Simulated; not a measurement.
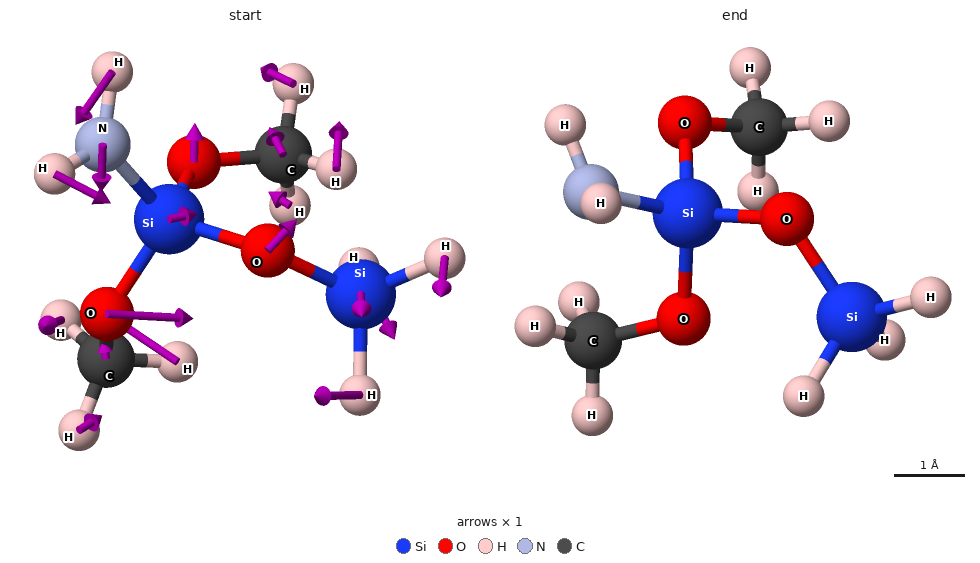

The structure of C2H11NO3Si2 before (left) and after (right) a relaxation, at one scale. The purple arrows give the displacements, at their true length.

The picture is a ball-and-stick view, seen at a tilt.

The run prepares the start of a later molecular dynamics calculation, from a guessed geometry.

All numbers below come from RKS B3LYP/STO-3G.

Input file:
```yaml
crystal:
  periodic: [false, false, false]
  atoms:
    - { symbol: Si, position_ang: [0.0, 0.0, 0.0] }
    - { symbol: O, position_ang: [0.0, 0.0, 1.68] }
    - { symbol: Si, position_ang: [-1.3147, -0.4067, 2.6436] }
    - { symbol: H, position_ang: [-2.239, -1.2403, 1.8804] }
    - { symbol: H, position_ang: [-0.8506, -1.1432, 3.8157] }
    - { symbol: H, position_ang: [-1.9987, 0.8095, 3.0733] }
    - { symbol: "N", position_ang: [1.7163, 0.0, -0.6061] }
    - { symbol: H, position_ang: [2.2145, -0.918, -0.7868] }
    - { symbol: H, position_ang: [2.2175, 0.918, -0.7783] }
    - { symbol: O, position_ang: [-0.7913, 1.3709, -0.5594] }
    - { symbol: C, position_ang: [-2.1512, 1.4177, -0.9653] }
    - { symbol: H, position_ang: [-2.7687, 0.8215, -0.2614] }
    - { symbol: H, position_ang: [-2.5023, 2.4707, -0.9639] }
    - { symbol: H, position_ang: [-2.2473, 0.9975, -1.9882] }
    - { symbol: O, position_ang: [-0.7913, -1.3709, -0.5594] }
    - { symbol: C, position_ang: [-1.5365, -2.2685, 0.2501] }
    - { symbol: H, position_ang: [-1.2251, -2.1576, 1.3097] }
    - { symbol: H, position_ang: [-2.6187, -2.04, 0.1571] }
    - { symbol: H, position_ang: [-1.349, -3.3106, -0.083] }
basis:
  gaussian: { orbitals: STO-3G }
hamiltonian:
  xc: b3lyp
relax:
  f_tol: 0.02
  max_steps: 40
```

Run as
```bash
dft run input.yaml --threads 1 --pin off --max-ram 2048MiB --backend cpu --events-out ev --progress --plain --runs-dir out
```

Describe what moved and what it gained.

After 36 accepted moves (38 points after the start) the energy has fallen by 46.6 kcal/mol. The largest force component goes from 2.5 to 0.017 eV/Å. The line search rejected the trial steps at points 21, 29 of the run, counted from 0. The largest move after the best rigid fit is that of H12, 1.62 Å. Largest moves by element: H 1.62 Å, O 1.42 Å, N 0.78 Å, Si 0.66 Å, C 0.57 Å. Near-neighbour distances that change, for instance: Si1–N7 1.820 → 1.746 Å, O10–C11 1.420 → 1.461 Å, Si1–O10 1.679 → 1.707 Å, O2–Si3 1.680 → 1.699 Å. Among the angles between lasting bonds that change: H8–N7–H9 120.0° → 106.6°, Si1–O15–C16 125.0° → 112.4°, Si1–O10–C11 125.0° → 113.5°. Among other motions, groups turn about Si1–O10 by about 95°, Si1–O2 by about 80°, Si1–O15 by about 50°.

Limits of the set-up: STO-3G is a minimal basis, so the numbers are rough.

The B3LYP/STO-3G relaxation behind this (19 atoms in its input) needed 4.4 min (wall time) on one thread of Arm Neoverse V2, with a peak memory of 0.17 GiB. The host was shared, and the program was a development build.
